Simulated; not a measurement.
# H on a two-dimensional sheet of InSe of the M2X2 type: a line through an energy map

One line of a two-coordinate grid on H on a two-dimensional sheet of InSe of the M2X2 type (4 atoms of substrate and one adsorbate in a 1 × 1 cell): position of H5 along the second surface vector, from above Se3 is varied, at position of H5 along the first surface vector, from above Se3 = 0.000.

Computed with an electronic-structure code (DFT PBE+D3(BJ), scalar-relativistic, plane waves, PAW, unless a step's input says otherwise).

6 further runs of the same task are left out: 1 that didn't finish, 5 set aside as unsound or not needed. Runs told in other sessions of the task aren't counted.

### Step 1. The structure to begin with

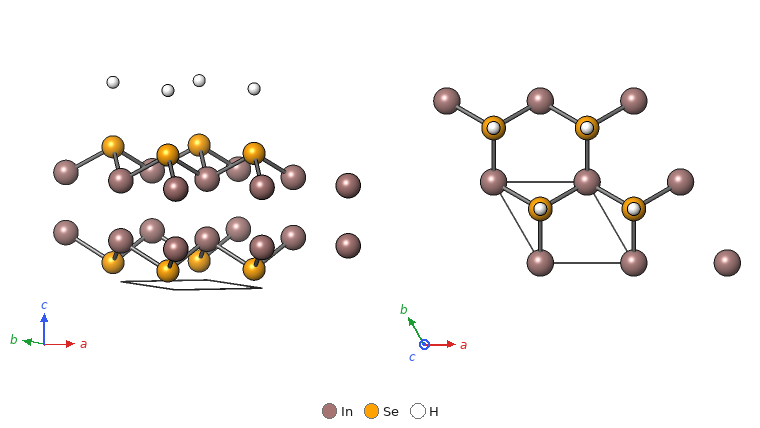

Start, viewed from the side (left, normal up) and from above (right); indium brown, selenium orange, hydrogen white; 2×2 surface cells, with atoms on the cell's edges repeated; the outline under the slab is one cell, and the vacuum is left out.

Coordinates:

```
CELL_PARAMETERS angstrom
4.02706 0.00000 0.00000
-2.01353 3.48753 0.00000
0.00000 0.00000 22.38605
ATOMIC_POSITIONS crystal
In 0.00000 0.00000 0.36141
In 0.00000 0.00000 0.23655
Se 0.33333 0.66667 0.41928
Se 0.33333 0.66667 0.17868
H 0.33333 0.66667 0.55329
```

This is the geometry of the first run shown, built on a cell relaxed beforehand with the same method.

### Step 2. The scan

Atoms count from 1 in the order of the input.

H is moved over the surface cell at a fixed height above a rigid substrate; the origin of the map has the adsorbate above Se3; the height is held at 3.00 Å.

The axes are (1) position of H5 along the first surface vector, from above Se3: 9 values from 0.000 to 0.889, periodic; (2) position of H5 along the second surface vector, from above Se3: 9 values from 0.000 to 0.889, periodic.

Nothing else is relaxed. Points are written as (first, second).

The two vectors of the plane (Å): (4.027, 0.000, 0.000); (-2.014, 3.487, 0.000).

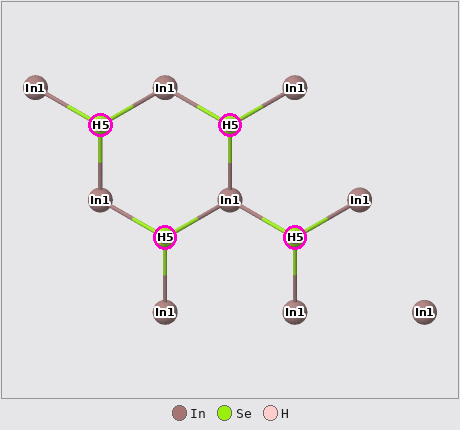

The geometry at (0/9, 0/9) of the map's two axes. Rings mark the moved atoms.

### Step 3. Grid point (0/9, 0/9) of the map's two axes

The cell repeats along c, and a dipole correction in the vacuum removes the field between the copies.

Input file input.yaml:

```yaml
crystal:
  lattice:
    - [4.0270578145, 0.0, 0.0]
    - [-2.0135289073, 3.4875343699, 0.0]
    - [0.0, 0.0, 22.3860475324]
  atoms:
    - { symbol: In, position: [0.0, 0.0, 0.3614133163] }
    - { symbol: In, position: [0.0, 0.0, 0.23655055] }
    - { symbol: Se, position: [0.3333333333, 0.6666666667, 0.4192811401] }
    - { symbol: Se, position: [0.3333333333, 0.6666666667, 0.1786827261] }
    - { symbol: H, position: [0.3333333333, 0.6666666667, 0.5532931847], spin: 1.0 }
basis:
  ecutwfc: 420
kpoints:
  mp_grid: { grid: [9, 9, 1] }
hamiltonian:
  xc: pbe
  pseudopotentials: { kind: paw, paw: { folder: soft_1 } }
  dispersion: d3bj
scf:
  occupations: { method: gaussian, width: 0.05 }
output:
  forces: true
  eigenvalues: true
  populations: true
magnetization:
  spin_polarized: true
efield:
  axis: 3
  dipole_correction: true
  ramp_width: 0.04
```

On the command line:

```console
$ dft run input.yaml --threads 1 --pin off --max-ram 3072MiB --backend cpu --events-out ev --progress --plain --runs-dir out
```

Output, cut to the lines that bear on the results:

```text
Warning: RAYON_NUM_THREADS=1 ignored (pool sized by the plan → 1); use --threads N
[...]
Pseudopotentials: kind: paw
Pseudopotential: In, paw, valence charge 13, recommended cutoff 420 eV (normal), <dir>
Pseudopotential: Se, paw, valence charge 16, recommended cutoff 420 eV (normal), <dir>
Pseudopotential: H, paw, valence charge 1, recommended cutoff 420 eV (normal), <dir>
Functional definition: PBE
[...]
Crystal: 5 atoms, lattice volume = 314.401 Å³
Basis set: ecut = 420 eV, 6195 PW (Γ), exchange–correlation on 54×54×300 points (8 copies of the dense FFT grid, shifted against one another)
Bands: 36, of which v1, the nominal top of the filled ones, is band 30 counted from 1 (29 counted from 0)
Symmetry: 6 space group operations
[...]
Work function:   Φ+ = 5.3414 eV   Φ− = 5.1569 eV
Levels:          The Fermi level and band energies are counted from a zero that moves with the ramp; work functions are not
[...]
--- Forces (eV/Å), atoms counted from 1 ---
  atom   1  In     0.00000000    -0.00000000    -0.00527473
  atom   2  In     0.00000000    -0.00000000    -0.00150126
  atom   3  Se    -0.00000000     0.00000000     0.00807826
  atom   4  Se     0.00000000     0.00000000     0.00268760
  atom   5  H      0.00000000     0.00000000    -0.00400739
[...]
--- Band table (eV; the first three rows and the last of 24) ---
[...]
--- Löwdin populations: 5 sites ---
  site symbol       q [e]    m [muB]
     0     In     12.7670     0.0162
     1     In     12.7576     0.0051
     2     Se     16.1667    -0.0016
     3     Se     16.1792     0.0075
     4      H      1.0067     0.9698
  spilling = 0.002082 (of n_electrons = 59.000000)
```

Run time: 41 s. Hardware: 1 thread of Arm Neoverse V2, shared host; peak memory 0.56 GiB.

Read from this run: gap on the mesh 1.41 eV; ionisation potential 6.05 eV (top face), 5.86 eV (bottom face); electron affinity 4.64 eV (top face), 4.45 eV (bottom face); dipole along +c -0.014 e·Å per cell.

### Step 4. Point (0/9, 2/9) of the map's two axes

input.yaml: that of step 3 with these lines changed.

```diff
@@ -10,3 +10,3 @@
     - { symbol: Se, position: [0.3333333333, 0.6666666667, 0.1786827261] }
-    - { symbol: H, position: [0.3333333333, 0.6666666667, 0.5532931847], spin: 1.0 }
+    - { symbol: H, position: [0.3333333333, 0.8888888889, 0.5532931847], spin: 1.0 }
 basis:
```

On the command line:

```console
$ dft run input.yaml --threads 1 --pin off --max-ram 3072MiB --backend cpu --events-out ev --progress --plain --runs-dir out
```

Output:

```text
Warning: RAYON_NUM_THREADS=1 ignored (pool sized by the plan → 1); use --threads N
Engine: dft, aarch64-unknown-linux-gnu
[... 5 set-up lines as earlier in the session ...]
  parameter kappa = 0.804
  parameter beta = 0.06672455060314922
  exchange = pbe_x(kappa = kappa, mu = beta*pi^2/3)
  correlation = pbe_c(beta = beta)
Crystal: 5 atoms, lattice volume = 314.401 Å³
Basis set: ecut = 420 eV, 6195 PW (Γ), exchange–correlation on 54×54×300 points (8 copies of the dense FFT grid, shifted against one another)
Bands: 36, of which v1, the nominal top of the filled ones, is band 30 counted from 1 (29 counted from 0)
Symmetry: 1 space group operations
k-points: 41 of 81 (time reversal used)
Non-local potential: In, projectors of the file, l = 0: 2, l = 1: 2, l = 2: 2, l = 3: 1
Non-local potential: Se, projectors of the file, l = 0: 2, l = 1: 2, l = 2: 3, l = 3: 1
Non-local potential: H, projectors of the file, l = 0: 2, l = 1: 1
PAW form: soft (Blöchl's): semilocal exchange-correlation on the pseudo side does not see the compensation charge
PAW one-centre angular grid: In, 590 points (default); XC on 64 Gauss nodes
PAW one-centre angular grid: Se, 590 points (default); XC on 64 Gauss nodes
PAW one-centre angular grid: H, 110 points (default); XC on 64 Gauss nodes
Starting moments: Σ|m| = 1 μB on 1 of 5 sites
Initial wavefunctions: pseudopotential atomic-orbital guess
Functional: x = pbe(κ = 0.804, μ = 0.2195149727645171), c = pbe(β = 0.06672455060314922)
SCF iter   1: F=—  HF=-22151.064841 eV  |F-HF|=—  |Δ(HF+E_count)|=         —  Δρ=9.50e-3 (↑9.50e-3 ↓8.89e-3)  dr2=2.01e0  dr2_m=8.88e-3  M=1.000 μB ∫|m|=1.006 μB  β_m=1.00  ethr=3.10e-3  p=-0.000 e·Å  D=-7.46e-7 V/Å  ΔV_dip=0.00 eV  dr2_dipole=4.71e-4  V_vac-E_F(+/−)=5.72/5.72 eV  ⟨swp⟩=8.7  Hψ=14422  notcnv=0
efield: sawtooth ramp at fractional position 0.8460 (placed from the atoms, in the widest stretch of the axis that holds none; the zero of the levels goes with the place), width 0.0400; the density the first Hamiltonian is built on has a dipole p = -0.000 e·Å; the dipole correction subtracts the counter field D = -7.46e-7 V/Å, which shifts the + side's vacuum level by +0.00 eV against the − side's; the planar-averaged density in the ramp window peaks in size at 1.4e-5 e/Å³
preconditioner: auto → Resta (q_TF=auto, 2.064 Å⁻¹)  ε∞=2.0  [insulator: Δε(μ)=1.492 eV  Ē_g=13.265 eV  σ=0.050 eV  W_gap=1.00  n_scr=56 (ndim 8)  ℏωp=13.1 eV  f_vac=0.560  D(μ)=0.00/eV (n_scr^D=0)  ε∞_Penn≈2.0  vacuum switching on, ρ_ref=1.3e-2 e/Å³]
spin=Collinear: Resta preconditioning applied to the charge; magnetization (m = ρ↑ − ρ↓) channel mixes plain (no charge-response kernel on spin).
SCF iter   2: F=—  HF=-22150.677139 eV  |F-HF|=—  |Δ(HF+E_count)|=   3.88e-1  Δρ=5.85e-3 (↑5.85e-3 ↓5.54e-3)  dr2=4.52e-1  dr2_m=2.81e-3  M=1.000 μB ∫|m|=1.011 μB  β_m=1.00  ethr=3.10e-3  p=-0.007 e·Å  D=-4.22e-3 V/Å  ΔV_dip=0.09 eV  dr2_dipole=1.01e-4  V_vac-E_F(+/−)=5.81/5.71 eV  ⟨swp⟩=3.0  Hψ=4384  notcnv=0  defer=106  κ⁻¹=1.0e0(r=1)
SCF iter   3: F=—  HF=-22150.615972 eV  |F-HF|=—  |Δ(HF+E_count)|=   6.12e-2  Δρ=3.65e-3 (↑3.65e-3 ↓3.45e-3)  dr2=1.39e-1  dr2_m=9.51e-4  M=1.000 μB ∫|m|=1.014 μB  β_m=1.00  ethr=7.67e-4  p=-0.004 e·Å  D=-2.19e-3 V/Å  ΔV_dip=0.05 eV  dr2_dipole=1.47e-4  V_vac-E_F(+/−)=5.56/5.51 eV  ⟨swp⟩=2.8  Hψ=4027  notcnv=0  defer=107  κ⁻¹=5.7e-2(r=2)
SCF iter   4: F=—  HF=-22150.610279 eV  |F-HF|=—  |Δ(HF+E_count)|=   5.69e-3  Δρ=1.35e-3 (↑1.35e-3 ↓1.33e-3)  dr2=1.82e-2  dr2_m=7.29e-5  M=1.000 μB ∫|m|=1.015 μB  β_m=1.00  ethr=2.35e-4  p=-0.012 e·Å  D=-6.82e-3 V/Å  ΔV_dip=0.15 eV  dr2_dipole=8.29e-4  V_vac-E_F(+/−)=5.32/5.17 eV  ⟨swp⟩=2.9  Hψ=4655  notcnv=0  defer=107  κ⁻¹=9.2e-3(r=3)
SCF iter   5: F=—  HF=-22150.611818 eV  |F-HF|=—  |Δ(HF+E_count)|=   1.54e-3  Δρ=8.12e-4 (↑8.12e-4 ↓8.00e-4)  dr2=6.67e-3  dr2_m=1.75e-5  M=1.000 μB ∫|m|=1.015 μB  β_m=1.20  ethr=3.08e-5  p=-0.003 e·Å  D=-1.85e-3 V/Å  ΔV_dip=0.04 eV  dr2_dipole=4.20e-4  V_vac-E_F(+/−)=5.25/5.21 eV  ⟨swp⟩=2.0  Hψ=3141  notcnv=0  defer=107
Mixer restart at iter 5: flushing history
spin-set hold released at iteration 5 (site moments contracting): the magnetisation degrees of freedom join the quasi-Newton model from the next iteration; the mixer history was flushed
SCF iter   6: F=—  HF=-22150.610415 eV  |F-HF|=—  |Δ(HF+E_count)|=   1.40e-3  Δρ=5.54e-4 (↑5.54e-4 ↓5.53e-4)  dr2=3.32e-3  dr2_m=1.36e-6  M=1.000 μB ∫|m|=1.015 μB  β_m=0.45  ethr=1.13e-5  p=-0.009 e·Å  D=-5.39e-3 V/Å  ΔV_dip=0.12 eV  dr2_dipole=3.08e-4  V_vac-E_F(+/−)=5.28/5.16 eV  ⟨swp⟩=2.8  Hψ=3495  notcnv=0  defer=107
density mixer auto → msr1: gapped (density of states about μ 0.05 of a free-electron gas's, 56 screened modes)
SCF iter   7: F=—  HF=-22150.612233 eV  |F-HF|=—  |Δ(HF+E_count)|=   1.82e-3  Δρ=3.30e-4 (↑3.30e-4 ↓3.30e-4)  dr2=2.19e-3  dr2_m=1.24e-7  M=1.000 μB ∫|m|=1.015 μB  β_m=0.53  ethr=5.62e-6  p=-0.002 e·Å  D=-8.88e-4 V/Å  ΔV_dip=0.02 eV  dr2_dipole=4.99e-4  V_vac-E_F(+/−)=5.22/5.20 eV  ⟨swp⟩=2.4  Hψ=3666  notcnv=0  defer=100
SCF iter   8: F=—  HF=-22150.612683 eV  |F-HF|=—  |Δ(HF+E_count)|=   4.49e-4  Δρ=8.26e-5 (↑7.51e-5 ↓8.26e-5)  dr2=6.93e-5  dr2_m=6.07e-6  M=1.000 μB ∫|m|=1.015 μB  β_m=0.58  ethr=3.71e-6  p=-0.004 e·Å  D=-2.59e-3 V/Å  ΔV_dip=0.06 eV  dr2_dipole=2.69e-6  V_vac-E_F(+/−)=5.22/5.16 eV  ⟨swp⟩=2.3  Hψ=3620  notcnv=0  defer=100
SCF iter   9: F=—  HF=-22150.614339 eV  |F-HF|=—  |Δ(HF+E_count)|=   1.66e-3  Δρ=4.85e-5 (↑3.50e-5 ↓4.85e-5)  dr2=2.25e-5  dr2_m=3.56e-6  M=1.000 μB ∫|m|=1.015 μB  β_m=0.79  ethr=1.17e-7  p=-0.004 e·Å  D=-2.57e-3 V/Å  ΔV_dip=0.06 eV  dr2_dipole=9.13e-6  V_vac-E_F(+/−)=5.23/5.17 eV  ⟨swp⟩=3.3  Hψ=6801  notcnv=0  defer=100
SCF iter  10: F=—  HF=-22150.614962 eV  |F-HF|=—  |Δ(HF+E_count)|=   6.23e-4  Δρ=2.67e-5 (↑2.23e-5 ↓2.67e-5)  dr2=1.39e-5  dr2_m=1.32e-6  M=1.000 μB ∫|m|=1.015 μB  β_m=0.90  ethr=3.81e-8  p=-0.006 e·Å  D=-3.59e-3 V/Å  ΔV_dip=0.08 eV  dr2_dipole=5.44e-6  V_vac-E_F(+/−)=5.25/5.17 eV  ⟨swp⟩=3.6  Hψ=6622  notcnv=0  defer=99
SCF iter  11: F=—  HF=-22150.615071 eV  |F-HF|=—  |Δ(HF+E_count)|=   1.09e-4  Δρ=1.09e-5 (↑1.09e-5 ↓8.44e-6)  dr2=2.79e-6  dr2_m=2.89e-8  M=1.000 μB ∫|m|=1.015 μB  β_m=0.82  ethr=2.35e-8  p=-0.009 e·Å  D=-4.90e-3 V/Å  ΔV_dip=0.11 eV  dr2_dipole=2.71e-8  V_vac-E_F(+/−)=5.28/5.17 eV  ⟨swp⟩=2.8  Hψ=5895  notcnv=0  defer=99
SCF iter  12: F=—  HF=-22150.615071 eV  |F-HF|=—  |Δ(HF+E_count)|=   1.49e-7  Δρ=4.52e-6 (↑4.52e-6 ↓4.07e-6)  dr2=1.29e-6  dr2_m=2.12e-9  M=1.000 μB ∫|m|=1.015 μB  β_m=0.68  ethr=4.74e-9  p=-0.008 e·Å  D=-4.86e-3 V/Å  ΔV_dip=0.11 eV  dr2_dipole=1.53e-8  V_vac-E_F(+/−)=5.28/5.17 eV  ⟨swp⟩=2.0  Hψ=4557  notcnv=0  defer=99
iter 13 met the thresholds in force, and the SCF goes on: an eigenvalue changes by 1.33 meV, over its tolerance of 0.50 meV (output.eigenvalues, Limitations)
SCF iter  13: F=-22150.615071 eV  HF=-22150.615071 eV  |F-HF|=5.60e-8  |Δ(HF+E_count)|=   1.50e-7  Δρ=1.64e-6 (↑1.64e-6 ↓1.63e-6)  dr2=9.12e-8  dr2_m=1.45e-10  M=1.000 μB ∫|m|=1.015 μB  β_m=0.69  ethr=1.69e-10  p=-0.008 e·Å  D=-4.84e-3 V/Å  ΔV_dip=0.11 eV  dr2_dipole=3.78e-9  V_vac-E_F(+/−)=5.28/5.17 eV  ⟨swp⟩=11.2  Hψ=13341  notcnv=0
iter 14 met the thresholds in force, and the SCF goes on: an eigenvalue changes by 1.01 meV, over its tolerance of 0.50 meV (output.eigenvalues, Limitations)
SCF iter  14: F=-22150.615071 eV  HF=-22150.615071 eV  |F-HF|=6.16e-9  |Δ(HF+E_count)|=   8.97e-9  Δρ=4.02e-7 (↑3.48e-7 ↓4.02e-7)  dr2=7.44e-9  dr2_m=6.47e-11  M=1.000 μB ∫|m|=1.015 μB  β_m=0.74  ethr=1.55e-10  p=-0.008 e·Å  D=-4.83e-3 V/Å  ΔV_dip=0.11 eV  dr2_dipole=2.70e-10  V_vac-E_F(+/−)=5.28/5.17 eV  ⟨swp⟩=2.3  Hψ=10226  notcnv=0
SCF iter  15: F=-22150.615071 eV  HF=-22150.615071 eV  |F-HF|=1.39e-9  |Δ(HF+E_count)|=   1.30e-8  Δρ=1.19e-7 (↑1.17e-7 ↓1.19e-7)  dr2=2.15e-10  dr2_m=1.85e-11  M=1.000 μB ∫|m|=1.015 μB  ethr=1.26e-11  p=-0.008 e·Å  D=-4.83e-3 V/Å  ΔV_dip=0.11 eV  dr2_dipole=3.28e-12  V_vac-E_F(+/−)=5.28/5.17 eV  ⟨swp⟩=1.9  Hψ=7128  notcnv=0
SCF 1 converged in 15 iterations: F = -22150.615071 eV  dr2 = 2.15e-10
SCF converged after 15 iterations
an eigenvalue changed by more than its tolerance at an iteration that met the thresholds in force, so the SCF went on 2 times: the last check found none over its tolerance
Magnetization: 1.0000 μB (30.0000 up, 29.0000 down)
Absolute magnetization: 1.0145 μB (∫|ρ↑−ρ↓|, with the PAW one-centre terms)
Spin contamination: 0.0008 ħ² per cell (⟨S²⟩ above its minimum at these occupations)
Per-site moments (μB) at R_I (Å): [(0.0025271773877647047, 1.0978914543103266), (0.0018852956890198277, 1.0978914547597753), (0.007126471474349788, 1.0978914543103266), (0.003696336092582321, 1.0978914547597753), (0.8756537542090869, 1.2913851993356162)]
Free energy (F): -22150.615071 eV
Harris-Foulkes:  -22150.615071 eV  (|F-HF|=1.39e-9)
Internal energy: -22150.615071 eV  (E = F + TS)
E sigma→0 (E₀):  -22150.615071 eV
Fermi energy:    -0.524491 eV
Dipole field:    D = -0.004826 V/Å  (p = -0.008385 e·Å, saw-weighted, corrected)
Work function:   Φ+ = 5.2765 eV   Φ− = 5.1685 eV
Levels:          The Fermi level and band energies are counted from a zero that moves with the ramp; work functions are not
--- Per-component energies (eV) ---
  E_band       = -1368.449010
  E_kinetic    = 668.924239
  E_local      = -42430.643876  (includes V_loc(G=0)·N_el)
  E_nonlocal   = -53.785686
  E_hartree    = 20873.996043
  E_xc         = -463.029351
  E_vxc        = -368.287174  (∫ρ·V_xc dr)
  E_paw        = -12679.856698  (= ΣΔE_a)
  E_vpaw       = -932.247934  (= ΣTr[D̂ρ^β])
  E_aug_tail   = -0.001173  (compensation charges beyond the density's cutoff)
  E_efield     = 0.000020  (sawtooth field / dipole correction)
  E_vefield    = -0.399590  (∫n·V_field dr)
  E_ewald      = 11934.709075
  E_disp       = -0.927664  (pairwise vdW)
  E_smearing   = -0.000000  (= −TS)
  E_closure    = 0.000000  (closes the sum)
  Σ components = -22150.615071   (vs F -22150.615071, Δ=0.00e0)
--- Forces (eV/Å), atoms counted from 1 ---
  atom   1  In     0.00083584     0.00000083     0.00001772
  atom   2  In     0.00035489    -0.00104809    -0.00066852
  atom   3  Se     0.00267614    -0.00535606     0.01044007
  atom   4  Se     0.00010272    -0.00040151     0.00259213
  atom   5  H     -0.00396974     0.00680545    -0.01240180
  max |Σ_I F_I| component: 2.04e-5 eV/Å
--- Band table (eV; the first three rows and the last of 82) ---
  k-point 0 ↑: bands = ["-47.9992", "-47.9990", "-47.9877", "-47.9877", "-47.9735", "-47.9733", "-47.9637", "-47.9592", "-47.9592", "-47.9486", "-15.3571", "-15.1722", "-15.1722", "-15.0893", "-15.0893", "-15.0823", "-15.0822", "-14.9062", "-14.9061", "-14.8752", "-13.8591", "-13.7279", "-6.7008", "-4.4630", "-3.2128", "-1.8023", "-1.8007", "-1.7283", "-1.7272", "-1.2962", "0.3532", "1.5025", "3.7261", "3.7278", "4.2292", "4.4335"]
  k-point 1 ↑: bands = ["-47.9992", "-47.9990", "-47.9877", "-47.9876", "-47.9735", "-47.9733", "-47.9637", "-47.9592", "-47.9592", "-47.9486", "-15.3564", "-15.2120", "-15.1705", "-15.1339", "-15.0855", "-15.0810", "-15.0761", "-14.9338", "-14.9072", "-14.8365", "-13.7370", "-13.6121", "-6.6377", "-4.4872", "-3.2340", "-2.4345", "-2.2818", "-1.9495", "-1.8589", "-1.2552", "0.8923", "2.0911", "3.1271", "3.8394", "4.2807", "4.5344"]
  k-point 2 ↑: bands = ["-47.9992", "-47.9989", "-47.9876", "-47.9875", "-47.9736", "-47.9733", "-47.9636", "-47.9593", "-47.9592", "-47.9485", "-15.3683", "-15.2806", "-15.2267", "-15.1685", "-15.0935", "-15.0601", "-15.0577", "-14.9533", "-14.9098", "-14.7944", "-13.4281", "-13.3177", "-6.5240", "-4.7847", "-3.5618", "-3.2528", "-2.6829", "-2.2842", "-2.1586", "-1.3144", "1.4034", "1.7967", "3.4123", "3.6824", "3.9859", "4.7675"]
  k-point 40 ↓: bands = ["-47.9973", "-47.9970", "-47.9871", "-47.9870", "-47.9717", "-47.9714", "-47.9616", "-47.9585", "-47.9585", "-47.9476", "-15.4438", "-15.3396", "-15.3003", "-15.1742", "-15.0996", "-15.0291", "-15.0278", "-14.9631", "-14.9155", "-14.7493", "-12.8496", "-12.7696", "-6.6840", "-5.7920", "-3.9010", "-3.1082", "-3.0929", "-2.7796", "-1.9369", "1.2913", "1.4049", "3.0121", "3.3276", "3.6295", "3.7759", "5.5616"]
--- Löwdin populations: 5 sites ---
  site symbol       q [e]    m [muB]
     0     In     12.7661     0.0119
     1     In     12.7577     0.0035
     2     Se     16.1710    -0.0015
     3     Se     16.1793     0.0056
     4      H      1.0035     0.9779
  spilling = 0.002074 (of n_electrons = 59.000000)
```

Run time: 2.8 min. Hardware: 1 thread of Arm Neoverse V2, shared host; peak memory 0.89 GiB.

From the log: gap on the mesh 1.45 eV; ionisation potential 6.00 eV (top face), 5.90 eV (bottom face); electron affinity 4.55 eV (top face), 4.44 eV (bottom face); dipole along +c -0.008 e·Å per cell.

(Continued in part 2 of 3.)
